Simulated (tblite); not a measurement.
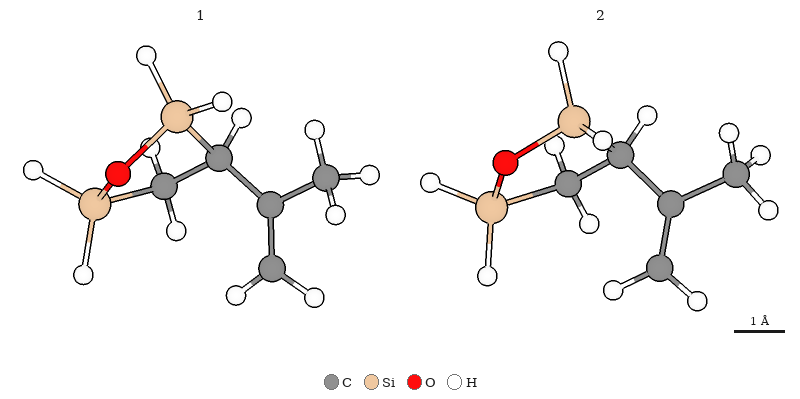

Two geometries of C5H12OSi2, drawn at one scale. One is the start of a relaxation, the other its converged end. A ball-and-stick model, seen at a tilt.

All numbers below come from GFN2-xTB geometry optimisation, gas phase (tblite 0.8.0). 

**Which one is relaxed?**

Structure 2 is the relaxed one. The largest moves after the best rigid fit, 0.95 Å, are those of H atoms. By element the largest moves are H 0.95 Å, O 0.57 Å, C 0.56 Å, Si 0.28 Å. Some distances before and after: O–Si 1.722 → 1.631 Å, C–Si 1.863 → 1.927 Å, C–Si 1.867 → 1.908 Å, C–C 1.466 → 1.500 Å. Bond angles that change, for instance: Si–O–Si 101.7° → 120.5°, C–Si–O 106.7° → 98.5°, C–C–H 105.5° → 111.3°. Groups turn about C–C by about 35°, O–Si by about 30°, C–C by about 30°. After 129 geometry steps the energy has fallen by 82.3 kJ/mol. The run took 2 s on 1 thread of Arm Neoverse N1, with other jobs on the host.
